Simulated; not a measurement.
# CdSi2: one candidate of a structure search, part 2 of 3

The task: take a trial cell of CdSi2 to zero force and stress.

DFT PBE, scalar-relativistic, plane waves, PAW. Earlier steps stand in the parts before.

## 3. Coarse relaxation

input.yaml

```yaml
crystal:
  lattice:
    - [-2.06665149, 2.06665149, 3.12143936]
    - [2.06665149, -2.06665149, 3.12143936]
    - [2.06665149, 2.06665149, -3.12143936]
  atoms:
    - { symbol: Cd, position: [0.0, 0.0, 0.0] }
    - { symbol: Si, position: [0.75, 0.25, 0.5] }
    - { symbol: Si, position: [0.25, 0.75, 0.5] }
basis:
  ecutwfc: 420
kpoints:
  mp_grid: { grid: [6, 6, 6] }
hamiltonian:
  xc: pbe
scf:
  occupations: { method: gaussian, width: 0.1 }
  lower_state_search: "off"
output:
  forces: true
  stress: true
  eigenvalues: true
relax:
  adjacent_minimum: "off"
  f_tol: 0.04
  max_steps: 70
  cell: { stress_tol: 0.4 }
```

Started as:

```console
dft run input.yaml --threads 1 --pin off --max-ram 2560MiB --backend cpu --events-out ev --progress --plain --runs-dir out
```

Output:

```text
Warning: RAYON_NUM_THREADS=1 ignored (pool sized by the plan → 1); use --threads N
Engine: dft, aarch64-unknown-linux-gnu
Pseudopotentials: kind: paw
Pseudopotential: Cd, paw, valence charge 20, recommended cutoff 420 eV (normal), Cd.paw
Pseudopotential: Si, paw, valence charge 4, recommended cutoff 420 eV (normal), Si.paw
Functional definition: PBE
  parameter kappa = 0.804
  parameter beta = 0.06672455060314922
  exchange = pbe_x(kappa = kappa, mu = beta*pi^2/3)
  correlation = pbe_c(beta = beta)
Crystal: 3 atoms, lattice volume = 53.327 Å³
Basis set: ecut = 420 eV, 1015 PW (Γ), exchange–correlation on 60×60×60 points (8 copies of the dense FFT grid, shifted against one another)
Bands: 18, of which v1, the nominal top of the filled ones, is band 14 counted from 1 (13 counted from 0)
Symmetry: 16 space group operations
Space group: I4/mmm (ITA 139), of the structure as read, at distance tolerance 3.8e-5 Å
k-points: 30 of 216
Non-local potential: Cd, projectors of the file, l = 0: 3, l = 1: 2, l = 2: 2, l = 3: 1
Non-local potential: Si, projectors of the file, l = 0: 2, l = 1: 2, l = 2: 2
PAW form: soft (Blöchl's): semilocal exchange-correlation on the pseudo side does not see the compensation charge
PAW one-centre angular grid: Cd, 590 points (default); XC on 64 Gauss nodes
PAW one-centre angular grid: Si, 110 points (default); XC on 64 Gauss nodes
Initial density: superposition of atomic densities (neutral atoms: chi_scale 0, normalization atom), corrected by the library's trained network
Initial wavefunctions: pseudopotential atomic-orbital guess
Functional: x = pbe(κ = 0.804, μ = 0.2195149727645171), c = pbe(β = 0.06672455060314922)
SCF iter   1: F=—  HF=-9523.517005 eV  |F-HF|=—  |Δ(HF+E_count)|=         —  Δρ=2.11e-3  dr2=2.57e-3  ethr=1.77e-3  ⟨swp⟩=5.3  Hψ=2596  notcnv=0
preconditioner: auto → Kerker (q_TF=auto, 2.451 Å⁻¹)  [metal: Δε(μ)=0.089 eV  Ē_g=10.385 eV  σ=0.100 eV  W_gap=0.41  n_scr=14 (ndim 8)  ℏωp=22.7 eV  f_vac=0.002  D(μ)=0.97/eV (n_scr^D=0)]
SCF iter   2: F=—  HF=-9523.517236 eV  |F-HF|=—  |Δ(HF+E_count)|=   2.32e-4  Δρ=1.12e-3  dr2=7.64e-4  ethr=9.19e-6  ⟨swp⟩=2.1  Hψ=1000  notcnv=0
SCF iter   3: F=—  HF=-9523.517115 eV  |F-HF|=—  |Δ(HF+E_count)|=   1.21e-4  Δρ=2.90e-4  dr2=6.71e-5  ethr=2.73e-6  ⟨swp⟩=2.0  Hψ=716  notcnv=0
SCF iter   4: F=—  HF=-9523.517112 eV  |F-HF|=—  |Δ(HF+E_count)|=   3.69e-6  Δρ=9.64e-5  dr2=8.73e-6  ethr=2.40e-7  ⟨swp⟩=2.2  Hψ=807  notcnv=0
SCF iter   5: F=—  HF=-9523.517115 eV  |F-HF|=—  |Δ(HF+E_count)|=   3.49e-6  Δρ=4.34e-5  dr2=1.08e-6  ethr=3.12e-8  ⟨swp⟩=2.0  Hψ=816  notcnv=0
SCF iter   6: F=—  HF=-9523.517116 eV  |F-HF|=—  |Δ(HF+E_count)|=   4.62e-7  Δρ=1.69e-5  dr2=1.81e-7  ethr=3.87e-9  ⟨swp⟩=2.2  Hψ=905  notcnv=0
SCF iter   7: F=-9523.517116 eV  HF=-9523.517116 eV  |F-HF|=9.60e-10  |Δ(HF+E_count)|=   3.47e-8  Δρ=3.08e-6  dr2=7.20e-9  ethr=3.57e-10  ⟨swp⟩=4.2  Hψ=1866  notcnv=0
SCF 1 converged in 7 iterations: F = -9523.517116 eV  dr2 = 7.20e-9
relax step   1: F+E_penalty+E_count = -9523.51711578 eV  Δ(F+E_penalty+E_count) = +0.000e0 eV  max|allowed force component| = 1.578e-30 eV/Å  Δτ_max = 0.0000 Å  P = +17.626 GPa  Ω = 53.327 Å³  (7 SCF iters, dr2 threshold 1.00e-7 eV, accepted)
Crystal: 3 atoms, lattice volume = 60.410 Å³
Basis set: ecut = 420 eV, 1163 PW (Γ), exchange–correlation on 60×60×60 points (8 copies of the dense FFT grid, shifted against one another)
Initial density: handed on by an earlier stage of this run
Initial wavefunctions: those handed on with the density
iter 1 solved again at ethr=2.35e-4 eV; its pass at ethr=3.10e-3 eV (dr2=6.57e-2 eV) is discarded
SCF iter   1: F=—  HF=-9523.990665 eV  |F-HF|=—  |Δ(HF+E_count)|=         —  Δρ=8.99e-3  dr2=6.98e-2  ethr=2.35e-4  ⟨swp⟩=1.0  Hψ=3254  notcnv=0
preconditioner: auto → Kerker (q_TF=auto, 2.400 Å⁻¹)  [metal: Δε(μ)=0.100 eV  Ē_g=9.913 eV  σ=0.100 eV  W_gap=0.44  n_scr=14 (ndim 8)  ℏωp=21.4 eV  f_vac=0.021  D(μ)=0.95/eV (n_scr^D=0)]
SCF iter   2: F=—  HF=-9523.971906 eV  |F-HF|=—  |Δ(HF+E_count)|=   1.88e-2  Δρ=3.61e-3  dr2=1.32e-2  ethr=2.35e-4  ⟨swp⟩=2.2  Hψ=812  notcnv=0
SCF iter   3: F=—  HF=-9523.968246 eV  |F-HF|=—  |Δ(HF+E_count)|=   3.66e-3  Δρ=1.47e-3  dr2=1.92e-3  ethr=4.70e-5  ⟨swp⟩=2.0  Hψ=800  notcnv=0
SCF iter   4: F=—  HF=-9523.968222 eV  |F-HF|=—  |Δ(HF+E_count)|=   2.38e-5  Δρ=4.21e-4  dr2=2.15e-4  ethr=6.86e-6  ⟨swp⟩=2.1  Hψ=765  notcnv=0
SCF iter   5: F=—  HF=-9523.968332 eV  |F-HF|=—  |Δ(HF+E_count)|=   1.10e-4  Δρ=1.79e-4  dr2=3.10e-5  ethr=7.68e-7  ⟨swp⟩=2.2  Hψ=792  notcnv=0
SCF iter   6: F=—  HF=-9523.968360 eV  |F-HF|=—  |Δ(HF+E_count)|=   2.76e-5  Δρ=3.38e-5  dr2=8.13e-7  ethr=1.11e-7  ⟨swp⟩=2.1  Hψ=821  notcnv=0
SCF iter   7: F=-9523.968360 eV  HF=-9523.968360 eV  |F-HF|=1.60e-8  |Δ(HF+E_count)|=   4.61e-7  Δρ=5.19e-6  dr2=9.21e-9  ethr=1.07e-9  ⟨swp⟩=6.2  Hψ=2422  notcnv=0
SCF 2 converged in 7 iterations: F = -9523.968360 eV  dr2 = 9.21e-9
relax step   2: F+E_penalty+E_count = -9523.96836018 eV  Δ(F+E_penalty+E_count) = -4.512e-1 eV  max|allowed force component| = 4.626e-18 eV/Å  Δτ_max = 0.0000 Å  P = +4.126 GPa  Ω = 60.410 Å³  energy of the carried Pulay correction = -1.778e-3 eV  (7 SCF iters, dr2 threshold 3.00e-7 eV, accepted)
Crystal: 3 atoms, lattice volume = 62.933 Å³
Basis set: ecut = 420 eV, 1251 PW (Γ), exchange–correlation on 60×60×60 points (8 copies of the dense FFT grid, shifted against one another)
iter 1 solved again at ethr=1.87e-5 eV; its pass at ethr=3.10e-3 eV (dr2=5.24e-3 eV) is discarded
SCF iter   1: F=—  HF=-9524.011855 eV  |F-HF|=—  |Δ(HF+E_count)|=         —  Δρ=2.64e-3  dr2=5.71e-3  ethr=1.87e-5  ⟨swp⟩=1.0  Hψ=3088  notcnv=0
preconditioner: auto → LDOS  [metal: Δε(μ)=0.093 eV  Ē_g=9.573 eV  σ=0.100 eV  W_gap=0.46  n_scr=14 (ndim 8)  ℏωp=20.9 eV  f_vac=0.015  D(μ)=1.19/eV (n_scr^D=8)  β→1.0]
SCF iter   2: F=—  HF=-9524.011259 eV  |F-HF|=—  |Δ(HF+E_count)|=   5.97e-4  Δρ=2.70e-3  dr2=3.43e-3  ethr=1.87e-5  ⟨swp⟩=2.0  Hψ=952  notcnv=0
SCF iter   3: F=—  HF=-9524.010192 eV  |F-HF|=—  |Δ(HF+E_count)|=   1.07e-3  Δρ=4.71e-4  dr2=1.26e-4  ethr=1.23e-5  ⟨swp⟩=2.0  Hψ=885  notcnv=0
SCF iter   4: F=—  HF=-9524.010163 eV  |F-HF|=—  |Δ(HF+E_count)|=   2.87e-5  Δρ=5.51e-5  dr2=2.68e-6  ethr=4.50e-7  ⟨swp⟩=2.6  Hψ=1008  notcnv=0
SCF iter   5: F=-9524.010164 eV  HF=-9524.010164 eV  |F-HF|=3.57e-8  |Δ(HF+E_count)|=   8.02e-7  Δρ=7.86e-6  dr2=3.81e-8  ethr=1.07e-9  ⟨swp⟩=6.9  Hψ=2534  notcnv=0
SCF 3 converged in 5 iterations: F = -9524.010164 eV  dr2 = 3.81e-8
relax step   3: F+E_penalty+E_count = -9524.01016410 eV  Δ(F+E_penalty+E_count) = -4.180e-2 eV  max|allowed force component| = 4.626e-18 eV/Å  Δτ_max = 0.0000 Å  P = +1.049 GPa  Ω = 62.933 Å³  energy of the carried Pulay correction = -2.358e-3 eV  (5 SCF iters, dr2 threshold 3.00e-7 eV, accepted)
[... from here on, the SCF cycles and remarks between the steps are left out ...]
relax step   4: F+E_penalty+E_count = -9524.01504022 eV  Δ(F+E_penalty+E_count) = -4.876e-3 eV  max|allowed force component| = 5.551e-17 eV/Å  Δτ_max = 0.0000 Å  P = +0.085 GPa  Ω = 63.864 Å³  energy of the carried Pulay correction = -2.564e-3 eV  (5 SCF iters, dr2 threshold 3.00e-7 eV, accepted)
relax step   5: F+E_penalty+E_count = -9524.01600023 eV  Δ(F+E_penalty+E_count) = -9.600e-4 eV  max|allowed force component| = 1.156e-17 eV/Å  Δτ_max = 0.0000 Å  P = -0.133 GPa  Ω = 64.050 Å³  energy of the carried Pulay correction = -2.603e-3 eV  (6 SCF iters, accepted)
relax step   6: F+E_penalty+E_count = -9524.01976135 eV  Δ(F+E_penalty+E_count) = -3.761e-3 eV  max|allowed force component| = 9.252e-18 eV/Å  Δτ_max = 0.0000 Å  P = -0.318 GPa  Ω = 64.025 Å³  energy of the carried Pulay correction = -2.593e-3 eV  (6 SCF iters, accepted)
relax step   7: F+E_penalty+E_count = -9524.06770808 eV  Δ(F+E_penalty+E_count) = -4.795e-2 eV  max|allowed force component| = 6.939e-18 eV/Å  Δτ_max = 0.0000 Å  P = -0.794 GPa  Ω = 63.804 Å³  energy of the carried Pulay correction = -2.531e-3 eV  (6 SCF iters, dr2 threshold 3.00e-7 eV, accepted)
relax step   8: F+E_penalty+E_count = -9524.20808891 eV  Δ(F+E_penalty+E_count) = -1.404e-1 eV  max|allowed force component| = 8.095e-18 eV/Å  Δτ_max = 0.0000 Å  P = -1.714 GPa  Ω = 62.995 Å³  energy of the carried Pulay correction = -2.337e-3 eV  (5 SCF iters, dr2 threshold 3.00e-7 eV, accepted)
relax step   9: F+E_penalty+E_count = -9524.37528665 eV  Δ(F+E_penalty+E_count) = -1.672e-1 eV  max|allowed force component| = 1.388e-17 eV/Å  Δτ_max = 0.0000 Å  P = -1.923 GPa  Ω = 61.280 Å³  energy of the carried Pulay correction = -1.929e-3 eV  (5 SCF iters, dr2 threshold 3.00e-7 eV, accepted)
relax step  10: F+E_penalty+E_count = -9524.42657610 eV  Δ(F+E_penalty+E_count) = -5.129e-2 eV  max|allowed force component| = 2.313e-18 eV/Å  Δτ_max = 0.0000 Å  P = +1.426 GPa  Ω = 57.392 Å³  energy of the carried Pulay correction = -9.778e-4 eV  (6 SCF iters, dr2 threshold 3.00e-7 eV, accepted)
relax step  11: F+E_penalty+E_count = -9524.43585592 eV  Δ(F+E_penalty+E_count) = -9.280e-3 eV  max|allowed force component| = 9.252e-18 eV/Å  Δτ_max = 0.0000 Å  P = -0.482 GPa  Ω = 58.823 Å³  energy of the carried Pulay correction = -1.332e-3 eV  (6 SCF iters, dr2 threshold 3.00e-7 eV, accepted)
relax step  12: F+E_penalty+E_count = -9524.43761549 eV  Δ(F+E_penalty+E_count) = -1.760e-3 eV  max|allowed force component| = 1.388e-17 eV/Å  Δτ_max = 0.0000 Å  P = -0.061 GPa  Ω = 58.764 Å³  energy of the carried Pulay correction = -1.321e-3 eV  (5 SCF iters, dr2 threshold 3.00e-7 eV, accepted)
relax step  13: F+E_penalty+E_count = -9524.53841494 eV  Δ(F+E_penalty+E_count) = -1.008e-1 eV  max|allowed force component| = 1.388e-17 eV/Å  Δτ_max = 0.0000 Å  P = +2.137 GPa  Ω = 58.764 Å³  stress off target by 5.98e0 GPa  SCF on the basis re-selected at this cell (its energy is not comparable with the rows above)  (6 SCF iters)
relax step  14: F+E_penalty+E_count = -9524.61334540 eV  Δ(F+E_penalty+E_count) = -7.493e-2 eV  max|allowed force component| = 1.041e-17 eV/Å  Δτ_max = 0.0000 Å  P = +1.938 GPa  Ω = 59.019 Å³  energy of the carried Pulay correction = -6.026e-5 eV  (6 SCF iters, dr2 threshold 3.00e-7 eV, accepted)
relax step  15: F+E_penalty+E_count = -9524.69293224 eV  Δ(F+E_penalty+E_count) = -7.959e-2 eV  max|allowed force component| = 1.041e-17 eV/Å  Δτ_max = 0.0000 Å  P = +0.447 GPa  Ω = 59.812 Å³  energy of the carried Pulay correction = -2.679e-4 eV  (6 SCF iters, dr2 threshold 3.00e-7 eV, accepted)
relax step  16: F+E_penalty+E_count = -9524.81975901 eV  Δ(F+E_penalty+E_count) = -1.268e-1 eV  max|allowed force component| = 9.252e-18 eV/Å  Δτ_max = 0.0000 Å  P = -0.672 GPa  Ω = 59.382 Å³  energy of the carried Pulay correction = -1.435e-4 eV  (6 SCF iters, dr2 threshold 3.00e-7 eV, accepted)
relax step  17: F+E_penalty+E_count = -9524.89940676 eV  Δ(F+E_penalty+E_count) = -7.965e-2 eV  max|allowed force component| = 4.626e-18 eV/Å  Δτ_max = 0.0000 Å  P = +1.546 GPa  Ω = 58.035 Å³  energy of the carried Pulay correction = +2.128e-4 eV  (6 SCF iters, dr2 threshold 3.00e-7 eV, accepted)
relax step  18: F+E_penalty+E_count = -9524.91542152 eV  Δ(F+E_penalty+E_count) = -1.601e-2 eV  max|allowed force component| = 6.939e-18 eV/Å  Δτ_max = 0.0000 Å  P = -0.102 GPa  Ω = 59.461 Å³  energy of the carried Pulay correction = -1.522e-4 eV  (6 SCF iters, dr2 threshold 3.00e-7 eV, accepted)
relax step  19: F+E_penalty+E_count = -9524.92504425 eV  Δ(F+E_penalty+E_count) = -9.623e-3 eV  max|allowed force component| = 4.048e-18 eV/Å  Δτ_max = 0.0000 Å  P = +0.167 GPa  Ω = 59.461 Å³  stress off target by 7.86e-1 GPa  SCF on the basis re-selected at this cell (its energy is not comparable with the rows above)  (5 SCF iters)
relax step  20: F+E_penalty+E_count = -9524.92643942 eV  Δ(F+E_penalty+E_count) = -1.395e-3 eV  max|allowed force component| = 2.776e-17 eV/Å  Δτ_max = 0.0000 Å  P = -0.037 GPa  Ω = 59.628 Å³  energy of the carried Pulay correction = -4.402e-5 eV  (5 SCF iters, dr2 threshold 3.00e-7 eV, accepted)
Basis set: ecut = 420 eV, 1161 PW (Γ), exchange–correlation on 80×80×80 points (8 copies of the dense FFT grid, shifted against one another)
iter 1 solved again at ethr=3.54e-8 eV; its pass at ethr=3.10e-3 eV (dr2=9.92e-6 eV) is discarded
SCF iter   1: F=—  HF=-9524.926497 eV  |F-HF|=—  |Δ(HF+E_count)|=         —  Δρ=1.55e-5  dr2=8.52e-8  ethr=3.54e-8  ⟨swp⟩=3.1  Hψ=4180  notcnv=0
preconditioner: auto → Kerker (q_TF=auto, 2.405 Å⁻¹)  [metal: Δε(μ)=0.014 eV  Ē_g=9.743 eV  σ=0.100 eV  W_gap=0.08  n_scr=10 (ndim 8)  ℏωp=21.5 eV  f_vac=0.002  D(μ)=2.23/eV (n_scr^D=14)]
SCF iter   2: F=—  HF=-9524.926486 eV  |F-HF|=—  |Δ(HF+E_count)|=   1.10e-5  Δρ=8.84e-6  dr2=4.18e-8  ethr=3.04e-10  ⟨swp⟩=2.5  Hψ=786  notcnv=0
SCF iter   3: F=—  HF=-9524.926486 eV  |F-HF|=—  |Δ(HF+E_count)|=   4.00e-8  Δρ=2.52e-6  dr2=7.81e-9  ethr=1.49e-10  ⟨swp⟩=2.3  Hψ=690  notcnv=0
SCF iter   4: F=-9524.926486 eV  HF=-9524.926486 eV  |F-HF|=4.18e-11  |Δ(HF+E_count)|=   4.56e-9  Δρ=1.26e-6  dr2=9.90e-10  ethr=6.86e-12  ⟨swp⟩=2.7  Hψ=2099  notcnv=0
SCF 21 converged in 4 iterations: F = -9524.926486 eV  dr2 = 9.90e-10
relax step  21: F+E_penalty+E_count = -9524.92648643 eV  Δ(F+E_penalty+E_count) = -4.701e-5 eV  max|allowed force component| = 2.776e-17 eV/Å  Δτ_max = 0.0000 Å  P = -0.038 GPa  Ω = 59.628 Å³  stress off target by 1.56e-1 GPa  SCF on the basis re-selected at this cell (its energy is not comparable with the rows above)  (4 SCF iters)
basis re-selected at this cell: Δ(F+E_penalty+E_count) = -4.701e-5 eV, ΔP = -0.000 GPa vs the last step (what re-selecting the basis moved, of the pressure what is left beyond the Pulay correction that the steps carried, after the strain that the cell walked since its last selection, with what the two solves' SCF thresholds leave and, on support functions, any second-order correction that the steps lacked; it is no measure of the basis error at this ecutwfc). The dense FFT grid was sized anew with the basis: this SCF ran on 40×40×40 points, the steps before it on 36×36×36, so part of this shift can come from that change (see relax.cell in the input reference). This SCF's stress stands 1.56e-1 GPa from its target on what of the cell is left free (relax.cell.stress_tol is 4.00e-1 GPa) and its largest allowed force component is 2.78e-17 eV/Å (relax.f_tol is 4.00e-2 eV/Å): within both
SCF converged after 4 iterations
Free energy (F): -9524.926486 eV
Harris-Foulkes:  -9524.926486 eV  (|F-HF|=4.18e-11)
Internal energy: -9524.915334 eV  (E = F + TS)
E sigma→0 (E₀):  -9524.920910 eV
Entropy (-TS):   -0.011152 eV (-3.717 meV/atom)
Fermi energy:    9.572057 eV
--- Per-component energies (eV) ---
  E_band       = -450.844606
  E_kinetic    = 584.408926
  E_local      = -3993.881752  (includes V_loc(G=0)·N_el)
  E_nonlocal   = 83.859309
  E_hartree    = 1866.692033
  E_xc         = -287.275111
  E_vxc        = -315.328497  (∫ρ·V_xc dr)
  E_paw        = -5107.276681  (= ΣΔE_a)
  E_vpaw       = -543.288249  (= ΣTr[D̂ρ^β])
  E_aug_tail   = 0.000027  (compensation charges beyond the density's cutoff)
  E_ewald      = -2671.442085
  E_smearing   = -0.011152  (= −TS)
  E_closure    = 0.000000  (closes the sum)
  Σ components = -9524.926486   (vs F -9524.926486, Δ=0.00e0)
--- Forces (eV/Å), atoms counted from 1 ---
  atom   1  Cd    -0.00000000     0.00000000    -0.00000000
  atom   2  Si     0.00000000     0.00000000     0.00000000
  atom   3  Si     0.00000000     0.00000000    -0.00000000
  max |Σ_I F_I| component: 6.94e-18 eV/Å
--- Stress (GPa, compression-positive) ---
       -0.134344      -0.000000       0.000000
       -0.000000      -0.134344       0.000000
       -0.000000       0.000000       0.156026
  P = ⅓ Tr σ = -0.0376 GPa (-0.376 kbar)
--- Band table (eV; the first three rows and the last of 30) ---
  k-point 0: bands = ["-93.0218", "-54.0810", "-54.0740", "-54.0740", "-2.4306", "0.7804", "1.0294", "1.0430", "1.0430", "1.2844", "5.4974", "7.0861", "8.4334", "8.4334", "9.4403", "12.1397", "13.9368", "14.6821"]
  k-point 1: bands = ["-93.0218", "-54.0808", "-54.0748", "-54.0748", "-1.8109", "0.9124", "0.9290", "0.9586", "1.1227", "1.2227", "5.9632", "6.0731", "7.0216", "7.6500", "11.0346", "12.5774", "12.8826", "13.5803"]
  k-point 2: bands = ["-93.0217", "-54.0806", "-54.0763", "-54.0763", "-0.1097", "0.6615", "0.8599", "1.0378", "1.2204", "1.4605", "4.4887", "4.8107", "7.8581", "8.5199", "8.8636", "9.1870", "11.7757", "16.2485"]
  k-point 29: bands = ["-93.0218", "-54.0810", "-54.0740", "-54.0740", "-1.9736", "0.7602", "0.8843", "1.0909", "1.0909", "1.2861", "2.7005", "7.9585", "7.9585", "9.5265", "12.1429", "14.1923", "14.2177", "14.2824"]
--- Relaxed structure (18 steps of the walk, 18 accepted, 3 SCFs on fresh bases) ---
  F+E_penalty+E_count = -9524.92648643 eV   max|allowed force component| = 2.776e-17 eV/Å   (the final SCF, on the basis selected at the relaxed cell)
  cell:  # Å, volume = 59.6284 Å³
    - [-1.7642404743022826, 1.7642404743022828, 4.7893645393551]
    - [1.7642404743022826, -1.7642404743022828, 4.7893645393551]
    - [1.7642404743022826, 1.7642404743022828, -4.7893645393551]
  atoms:
    - { symbol: Cd, position: [-4.703304180205434e-35, -2.420553225761677e-35, 3.8981195700468145e-36] }
    - { symbol: Si, position: [0.75, 0.25, 0.5] }
    - { symbol: Si, position: [0.25, 0.75, 0.5] }
```

It took 33 s on 1 thread of Arm Neoverse V2, shared host; peak memory 0.36 GiB.

Relaxation path:

```
step  E - E(step 1) (eV/cell)  largest force component (eV/Å)  pressure (GPa)  volume (Å³)
   1                   0.0000                          0.0000           17.63        53.33
   2                  -0.4512                          0.0000            4.13        60.41
   3                  -0.4930                          0.0000            1.05        62.93
   4                  -0.4979                          0.0000            0.08        63.86
   5                  -0.4989                          0.0000           -0.13        64.05
   6                  -0.5026                          0.0000           -0.32        64.02
   7                  -0.5506                          0.0000           -0.79        63.80
   8                  -0.6910                          0.0000           -1.71        63.00
   9                  -0.8582                          0.0000           -1.92        61.28
  10                  -0.9095                          0.0000            1.43        57.39
  11                  -0.9187                          0.0000           -0.48        58.82
  12                  -0.9205                          0.0000           -0.06        58.76
  13                  -1.0213                          0.0000            2.14        58.76
  14                  -1.0962                          0.0000            1.94        59.02
  15                  -1.1758                          0.0000            0.45        59.81
  16                  -1.3026                          0.0000           -0.67        59.38
  17                  -1.3823                          0.0000            1.55        58.03
  18                  -1.3983                          0.0000           -0.10        59.46
  19                  -1.4079                          0.0000            0.17        59.46
  20                  -1.4093                          0.0000           -0.04        59.63
  21                  -1.4094                          0.0000           -0.04        59.63
```

Step 1 is the start. Steps 13, 19, 21 each repeat the geometry before them on a plane-wave basis chosen anew, so the energy can jump there without any move.

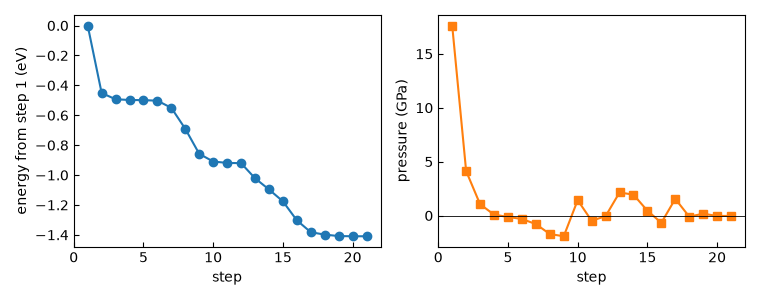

Energy and pressure along the relaxation.

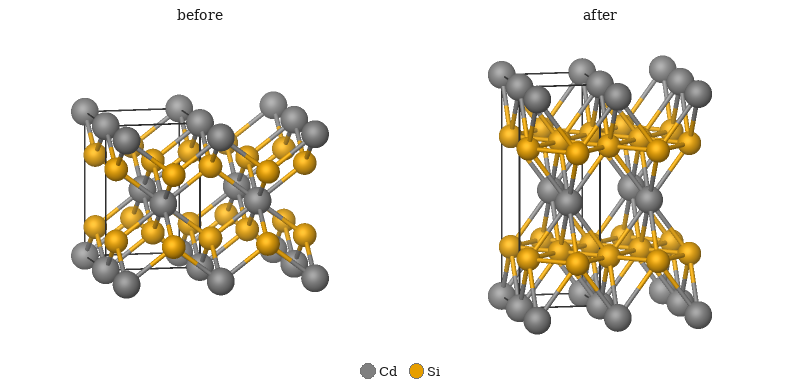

Before and after, at one scale.

Lengths and angles in the start's conventional setting:

|  | before | after | change |
| --- | --- | --- | --- |
| a (Å) | 4.133 | 3.528 | -14.6 % |
| b (Å) | 4.133 | 3.528 | -14.6 % |
| c (Å) | 6.243 | 9.579 | +53.4 % |
| volume (Å³/atom) | 17.78 | 19.88 | +11.8 % |
| shortest distance (Å) | 2.590 | 2.495 | -3.7 % |
| space group (0.01 Å) | I4/mmm | I4/mmm | same |

Forces and stress were held to the start's 16 operations: a distortion of lower symmetry was not tested.

(Continued in part 3 of 3.)
